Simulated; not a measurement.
# Run report: C₂H₆NSi, geometry relaxation (part 1 of 2)

- system: C₂H₆NSi, multiplicity 2
- method: wB97X-V/def2-SVP, UKS

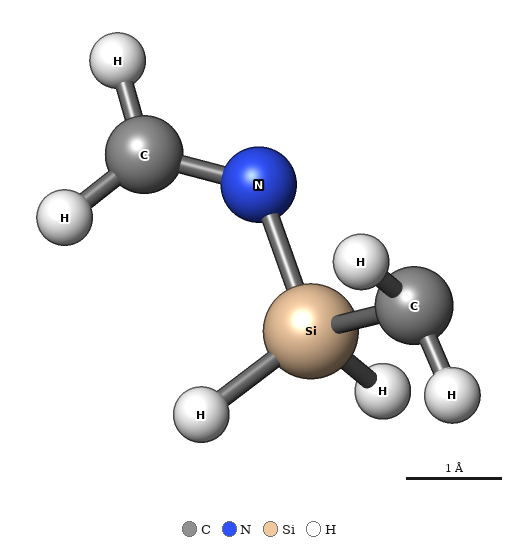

The input geometry (ball-and-stick view, seen at a tilt).

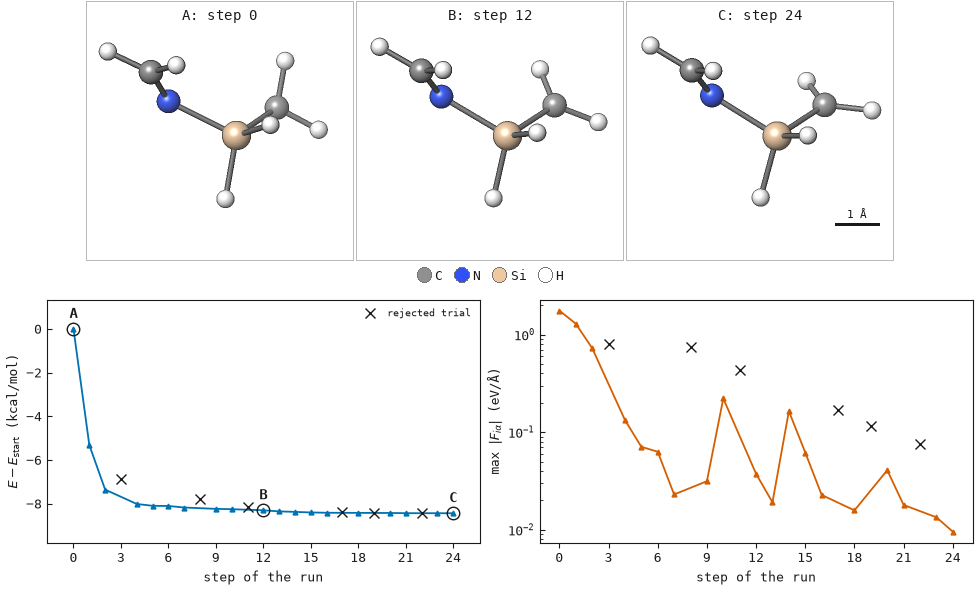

Frames of the relaxation (ball-and-stick view, seen at a tilt) above the curves, on which the letters mark them (the first geometry is step 0 here and step 1 in the log).

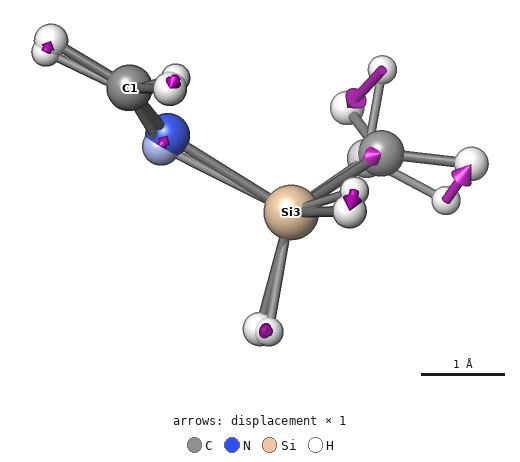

Start (faint) and end (solid) with the displacements as pink arrows, at true length (ball-and-stick view, seen at a tilt). The two geometries are laid on each other by the best rigid fit. The energy falls by 8.43 kcal/mol in 24 geometry steps. Largest force component: 1.8 eV/Å at the start, 0.0095 eV/Å at the end. The line search rejected the trial steps at points 3, 8, 11, 17, 19, 22 (counted from 0) and went back. The largest move after the best rigid fit is that of H10, 0.97 Å. By element the largest moves are H 0.97 Å, C 0.28 Å, N 0.15 Å, Si 0.05 Å. Distances before and after: N2–Si3 1.747 → 1.763 Å, Si3–C4 1.862 → 1.849 Å, C1–H5 1.097 → 1.108 Å, Si3–H8 1.486 → 1.495 Å. Among the angles that change: Si3–C4–H9 110.6° → 123.1°, Si3–C4–H10 110.8° → 121.6°, H9–C4–H10 108.2° → 115.2°. (Atoms are counted from 1 in the order of the input.)

The input and output of the run follow.

Input file
```yaml
crystal:
  periodic: [false, false, false]
  atoms:
    - symbol: C
      position_ang: [-0.763200, 2.027200, 0.389900]
    - symbol: N
      position_ang: [-0.749500, 1.001600, -0.336400]
    - symbol: Si
      position_ang: [-0.379200, -0.602800, 0.247400]
    - symbol: C
      position_ang: [1.068600, -1.271000, -0.713200]
    - symbol: H
      position_ang: [-0.997700, 3.009000, -0.039500]
    - symbol: H
      position_ang: [-0.550300, 2.023600, 1.471900]
    - symbol: H
      position_ang: [-0.075100, -0.581600, 1.713400]
    - symbol: H
      position_ang: [-1.590400, -1.434700, 0.023400]
    - symbol: H
      position_ang: [1.292800, -2.296000, -0.407900]
    - symbol: H
      position_ang: [1.959900, -0.662200, -0.545500]
basis:
  gaussian:
    orbitals: def2-SVP
magnetization:
  spin_polarized: true
  initial_magnetization: 1
hamiltonian:
  xc: {name: wB97X-V}
relax: {}
```

Launch command:
```bash
dft run run.yaml --threads 1 --pin off --max-ram 3480MiB --events-out events.jsonl --progress --plain --runs-dir runs
```

What the program printed
```
The last accepted step is kept in runs//last_step.txt (removed where the run ends without a failure and the disk answers)
Functional definition: wB97X-V
  name "wB97X-V"
  parameter omega = 0.3/bohr
  parameter cx = 0.167
  parameter cx1 = 0.603
  parameter cx2 = 1.194
  parameter css0 = 0.556
  parameter css1 = -0.257
  parameter cos0 = 1.219
  parameter cos1 = -1.850
  parameter b = 6.0
  parameter c = 0.01
  exchange = spin_sum(e_x_unif_sr(omega)*poly(b97_u_x, 1 - cx, cx1, cx2)) + cx*exact_x_sr(omega) + exact_x_lr(omega)
  correlation = spin_sum(e_c_pw_same_spin*poly(b97_u_same, css0, css1))
      + integral(e_c_pw_opposite_spin*poly(b97_u_opposite, cos0, cos1)) + vv10(b, c)
992 factors; integrals over basis functions are off by at most 4.6e-4 eV
335 factors; integrals over basis functions are off by at most 3.9e-7 eV
mean field evaluation 1: about -11525.8917 eV, gradient 2.7e1 eV
mean field evaluation 2: about -11526.3755 eV, gradient 2.6e1 eV
mean field evaluation 4: about -11529.3257 eV, gradient 1.4e0 eV
mean field evaluation 8: about -11529.3611 eV, gradient 3.9e-2 eV
mean field evaluation 16: about -11529.3611 eV, gradient 2.7e-4 eV
mean field -11529.36109613 eV, -423.6962054013 hartree, gradient 3.2e-5 eV, S^2 0.752865; 0 other end points of the search recorded, 0 dependent functions left out
the calculation of the forces begins
reference -11529.36109451 eV, -423.6962053417 hartree; 20, 19 occupied and 70, 71 virtual orbitals, 992 factors
relax step   1: F+E_penalty+E_count = -11529.36109613 eV  Δ(F+E_penalty+E_count) = +0.000e0 eV  max|allowed force component| = 1.761e0 eV/Å  Δτ_max = 0.0000 Å  (35 SCF iters, accepted)
these checks for a lower state are left out or cut short: starts, cluster_reference, orbital_swaps, neighbouring_geometries, increment
992 factors; integrals over basis functions are off by at most 4.8e-4 eV
335 factors; integrals over basis functions are off by at most 4.1e-7 eV
mean field -11529.59143397 eV, -423.7046701605 hartree, gradient 2.1e-5 eV, S^2 0.753411; 0 other end points of the search recorded, 0 dependent functions left out
[... from here on the field's lines of each further geometry are left out, up to the last ...]
relax step   2: F+E_penalty+E_count = -11529.59143397 eV  Δ(F+E_penalty+E_count) = -2.303e-1 eV  max|allowed force component| = 1.292e0 eV/Å  Δτ_max = 0.1683 Å  (37 SCF iters, accepted)
relax step   3: F+E_penalty+E_count = -11529.67993859 eV  Δ(F+E_penalty+E_count) = -8.850e-2 eV  max|allowed force component| = 7.270e-1 eV/Å  Δτ_max = 0.0972 Å  (38 SCF iters, accepted)
relax step   4: F+E_penalty+E_count = -11529.65926084 eV  Δ(F+E_penalty+E_count) = +2.068e-2 eV  max|allowed force component| = 7.944e-1 eV/Å  Δτ_max = 0.1496 Å  (38 SCF iters, rejected (line search))
relax step   5: F+E_penalty+E_count = -11529.70843837 eV  Δ(F+E_penalty+E_count) = -2.850e-2 eV  max|allowed force component| = 1.332e-1 eV/Å  Δτ_max = 0.0728 Å  (38 SCF iters, accepted)
relax step   6: F+E_penalty+E_count = -11529.71207379 eV  Δ(F+E_penalty+E_count) = -3.635e-3 eV  max|allowed force component| = 7.072e-2 eV/Å  Δτ_max = 0.1000 Å  (37 SCF iters, accepted)
relax step   7: F+E_penalty+E_count = -11529.71243213 eV  Δ(F+E_penalty+E_count) = -3.583e-4 eV  max|allowed force component| = 6.295e-2 eV/Å  Δτ_max = 0.0284 Å  (34 SCF iters, accepted)
relax step   8: F+E_penalty+E_count = -11529.71548389 eV  Δ(F+E_penalty+E_count) = -3.052e-3 eV  max|allowed force component| = 2.296e-2 eV/Å  Δτ_max = 0.1093 Å  (37 SCF iters, accepted)
relax step   9: F+E_penalty+E_count = -11529.69837433 eV  Δ(F+E_penalty+E_count) = +1.711e-2 eV  max|allowed force component| = 7.448e-1 eV/Å  Δτ_max = 0.1954 Å  (36 SCF iters, rejected (line search))
relax step  10: F+E_penalty+E_count = -11529.71814320 eV  Δ(F+E_penalty+E_count) = -2.659e-3 eV  max|allowed force component| = 3.140e-2 eV/Å  Δτ_max = 0.0977 Å  (37 SCF iters, accepted)
relax step  11: F+E_penalty+E_count = -11529.71877202 eV  Δ(F+E_penalty+E_count) = -6.288e-4 eV  max|allowed force component| = 2.211e-1 eV/Å  Δτ_max = 0.0975 Å  (38 SCF iters, accepted)
relax step  12: F+E_penalty+E_count = -11529.71390926 eV  Δ(F+E_penalty+E_count) = +4.863e-3 eV  max|allowed force component| = 4.373e-1 eV/Å  Δτ_max = 0.0417 Å  (34 SCF iters, rejected (line search))
relax step  13: F+E_penalty+E_count = -11529.72101357 eV  Δ(F+E_penalty+E_count) = -2.242e-3 eV  max|allowed force component| = 3.736e-2 eV/Å  Δτ_max = 0.0186 Å  (32 SCF iters, accepted)
relax step  14: F+E_penalty+E_count = -11529.72315027 eV  Δ(F+E_penalty+E_count) = -2.137e-3 eV  max|allowed force component| = 1.909e-2 eV/Å  Δτ_max = 0.0750 Å  (36 SCF iters, accepted)
relax step  15: F+E_penalty+E_count = -11529.72414804 eV  Δ(F+E_penalty+E_count) = -9.978e-4 eV  max|allowed force component| = 1.640e-1 eV/Å  Δτ_max = 0.1097 Å  (37 SCF iters, accepted)
relax step  16: F+E_penalty+E_count = -11529.72524876 eV  Δ(F+E_penalty+E_count) = -1.101e-3 eV  max|allowed force component| = 6.178e-2 eV/Å  Δτ_max = 0.0052 Å  (31 SCF iters, accepted)
relax step  17: F+E_penalty+E_count = -11529.72590843 eV  Δ(F+E_penalty+E_count) = -6.597e-4 eV  max|allowed force component| = 2.273e-2 eV/Å  Δτ_max = 0.0346 Å  (33 SCF iters, accepted)
relax step  18: F+E_penalty+E_count = -11529.72357920 eV  Δ(F+E_penalty+E_count) = +2.329e-3 eV  max|allowed force component| = 1.678e-1 eV/Å  Δτ_max = 0.0300 Å  (34 SCF iters, rejected (line search))
relax step  19: F+E_penalty+E_count = -11529.72612605 eV  Δ(F+E_penalty+E_count) = -2.176e-4 eV  max|allowed force component| = 1.577e-2 eV/Å  Δτ_max = 0.0150 Å  (32 SCF iters, accepted)
relax step  20: F+E_penalty+E_count = -11529.72610873 eV  Δ(F+E_penalty+E_count) = +1.732e-5 eV  max|allowed force component| = 1.164e-1 eV/Å  Δτ_max = 0.0968 Å  (37 SCF iters, rejected (line search))
relax step  21: F+E_penalty+E_count = -11529.72630256 eV  Δ(F+E_penalty+E_count) = -1.765e-4 eV  max|allowed force component| = 4.071e-2 eV/Å  Δτ_max = 0.0484 Å  (34 SCF iters, accepted)
relax step  22: F+E_penalty+E_count = -11529.72672573 eV  Δ(F+E_penalty+E_count) = -4.232e-4 eV  max|allowed force component| = 1.793e-2 eV/Å  Δτ_max = 0.0340 Å  (35 SCF iters, accepted)
relax step  23: F+E_penalty+E_count = -11529.72655951 eV  Δ(F+E_penalty+E_count) = +1.662e-4 eV  max|allowed force component| = 7.633e-2 eV/Å  Δτ_max = 0.0264 Å  (34 SCF iters, rejected (line search))
relax step  24: F+E_penalty+E_count = -11529.72679717 eV  Δ(F+E_penalty+E_count) = -7.144e-5 eV  max|allowed force component| = 1.339e-2 eV/Å  Δτ_max = 0.0129 Å  (31 SCF iters, accepted)
the calculation of the forces begins
reference -11529.72682827 eV, -423.7096458092 hartree; 20, 19 occupied and 70, 71 virtual orbitals, 992 factors
relax step  25: F+E_penalty+E_count = -11529.72682997 eV  Δ(F+E_penalty+E_count) = -3.280e-5 eV  max|allowed force component| = 9.550e-3 eV/Å  Δτ_max = 0.0189 Å  (34 SCF iters, accepted)
992 factors; integrals over basis functions are off by at most 5.6e-4 eV
335 factors; integrals over basis functions are off by at most 4.2e-7 eV
mean field evaluation 192: about -11529.7268 eV, gradient 4.4e-5 eV
mean field -11529.72682997 eV, -423.7096458719 hartree, gradient 2.5e-5 eV, S^2 0.753188; 1 other end points of the search recorded, 0 dependent functions left out
the calculation of the forces begins
reference -11529.72682827 eV, -423.7096458092 hartree; 20, 19 occupied and 70, 71 virtual orbitals, 992 factors
Total energy: -11529.72682827 eV, -423.7096458092 hartree
Atom 0 at    -0.725098     2.056286     0.454642 Å, force    -0.009550    -0.000776     0.008034 eV/Å
Atom 1 at    -0.595189     1.046527    -0.293008 Å, force     0.002079    -0.002003    -0.008316 eV/Å
Atom 2 at    -0.396468    -0.608009     0.281509 Å, force     0.005851    -0.002712    -0.001968 eV/Å
Atom 3 at     1.161672    -1.288824    -0.444011 Å, force     0.002612     0.000403    -0.000814 eV/Å
Atom 4 at    -0.845912     3.068131     0.020729 Å, force     0.003715     0.000172     0.000191 eV/Å
Atom 5 at    -0.730054     2.017184     1.567491 Å, force     0.002679     0.002099    -0.001504 eV/Å
Atom 6 at    -0.346491    -0.679837     1.781520 Å, force    -0.002330    -0.001061    -0.000820 eV/Å
Atom 7 at    -1.595792    -1.370098    -0.182240 Å, force     0.000532     0.001756     0.003267 eV/Å
Atom 8 at     1.714753    -2.125227     0.001661 Å, force    -0.004439     0.008653    -0.006117 eV/Å
Atom 9 at     1.574479    -0.903032    -1.384794 Å, force    -0.001149    -0.006529     0.008048 eV/Å
Dipole moment:     0.097317     0.067505     0.210683 e Å
```

Trajectory as extended XYZ (Å, eV, eV/Å), 25 frames, from step=1 to step=25
```
10
Properties=species:S:1:pos:R:3:forces:R:3 step=1 energy=-11529.36110
C    -0.7632    2.0272    0.3899   -0.0234   0.1905   0.0331
N    -0.7495    1.0016   -0.3364   -0.0537  -0.0815  -0.2950
Si   -0.3792   -0.6028    0.2474   -0.3902  -0.2191  -0.7251
C     1.0686   -1.2710   -0.7132   -0.1042   0.1413   1.7615
H    -0.9977    3.0090   -0.0395   -0.0797   0.3528  -0.1031
H    -0.5503    2.0236    1.4719    0.0769   0.0264   0.3673
H    -0.0751   -0.5816    1.7134    0.1570  -0.0429   0.1297
H    -1.5904   -1.4347    0.0234   -0.0695  -0.0848   0.0601
H     1.2928   -2.2960   -0.4079    0.0756  -0.5651  -0.5616
H     1.9599   -0.6622   -0.5455    0.4112   0.2824  -0.6669
10
Properties=species:S:1:pos:R:3:forces:R:3 step=2 energy=-11529.59143
C    -0.7784    2.0571    0.3968    0.0220  -0.0602  -0.0318
N    -0.7512    1.0241   -0.3300   -0.0406   0.0481  -0.0974
Si   -0.4284   -0.5981    0.2603    0.4929  -0.2486  -0.0458
C     1.1032   -1.2948   -0.5548    1.2919  -0.2152   0.2517
H    -0.9860    3.0490   -0.0443   -0.0185   0.0651  -0.0196
H    -0.6001    2.0550    1.4938    0.0106   0.0029   0.0687
H    -0.1174   -0.5810    1.7316   -0.1472   0.0611   0.1136
H    -1.6367   -1.4407    0.0352    0.0511   0.0068  -0.0738
H     1.3645   -2.3935   -0.4953   -0.4264   0.9338  -0.1744
H     2.0465   -0.6638   -0.6898   -1.2358  -0.5939   0.0088
10
Properties=species:S:1:pos:R:3:forces:R:3 step=3 energy=-11529.67994
C    -0.7725    2.0552    0.3913   -0.0574  -0.0646   0.0128
N    -0.7144    1.0136   -0.3225    0.0330   0.1173  -0.0318
Si   -0.3993   -0.5988    0.3035    0.2954  -0.2080   0.0670
C     1.1348   -1.2956   -0.4849    0.5868  -0.3309  -0.1667
H    -0.9728    3.0423   -0.0679    0.0087   0.0181  -0.0031
H    -0.6459    2.0645    1.4982    0.0312   0.0100  -0.0198
H    -0.1709   -0.5622    1.7946   -0.1160   0.0534  -0.0128
H    -1.5937   -1.4451    0.0230    0.0378  -0.0144  -0.0275
H     1.3290   -2.3945   -0.5857   -0.2206   0.7270   0.0567
H     2.0215   -0.6663   -0.7461   -0.5989  -0.3080   0.1250
10
Properties=species:S:1:pos:R:3:forces:R:3 step=4 energy=-11529.65926 accepted=F
C    -0.7751    2.0334    0.4048    0.3972   0.0536  -0.0405
N    -0.5696    1.0401   -0.3491   -0.5003  -0.5396   0.0880
Si   -0.3594   -0.6062    0.3161   -0.1267   0.7944  -0.0539
C     1.1286   -1.3111   -0.4804    0.4522  -0.3725   0.0143
H    -1.0156    3.0234   -0.0271    0.0370   0.0609   0.0306
H    -0.6652    2.0039    1.5128   -0.2322   0.0133   0.0365
H    -0.2431   -0.4508    1.8136    0.0102  -0.1987  -0.0533
H    -1.5531   -1.4481   -0.0071    0.0309   0.1248   0.0451
H     1.3213   -2.3930   -0.5286    0.0039   0.0949  -0.0471
H     1.9470   -0.6785   -0.8514   -0.0722  -0.0312  -0.0197
10
Properties=species:S:1:pos:R:3:forces:R:3 step=5 energy=-11529.70844
C    -0.7711    2.0476    0.3934   -0.0313  -0.0593   0.0170
N    -0.6586    1.0172   -0.3311    0.0434  -0.0115   0.0707
Si   -0.3621   -0.5974    0.3243   -0.1135   0.0550   0.0624
C     1.1474   -1.3060   -0.4689    0.1332  -0.1218  -0.0304
H    -0.9595    3.0384   -0.0635    0.0050   0.0119   0.0113
H    -0.7023    2.0426    1.5071    0.0204   0.0174  -0.0684
H    -0.2153   -0.5202    1.8253    0.0105  -0.0055  -0.0718
H    -1.5523   -1.4442    0.0219    0.0154  -0.0057  -0.0131
H     1.3073   -2.3874   -0.5985   -0.0420   0.1268   0.0259
H     1.9825   -0.6775   -0.8066   -0.0412  -0.0073  -0.0037
10
Properties=species:S:1:pos:R:3:forces:R:3 step=6 energy=-11529.71207
C    -0.7617    2.0489    0.4008    0.0152   0.0192   0.0338
N    -0.6598    1.0156   -0.3182   -0.0036  -0.0558  -0.0524
Si   -0.3760   -0.6044    0.3193    0.0172   0.0140   0.0240
C     1.1499   -1.3002   -0.4611    0.0187   0.0707  -0.0137
H    -0.9433    3.0393   -0.0593   -0.0032   0.0173   0.0030
H    -0.6786    2.0516    1.5117   -0.0048   0.0014  -0.0050
H    -0.2431   -0.5490    1.8181   -0.0016  -0.0140   0.0084
H    -1.5579   -1.4517   -0.0096   -0.0101   0.0017  -0.0114
H     1.3525   -2.3766   -0.5100    0.0092  -0.0258   0.0058
H     1.9339   -0.6603   -0.8882   -0.0371  -0.0287   0.0075
```

Run time: the run behind this (10 atoms in its input) took 6.8 min (wall time) on one thread of Arm Neoverse V1. The host was shared, and the program was a development build.
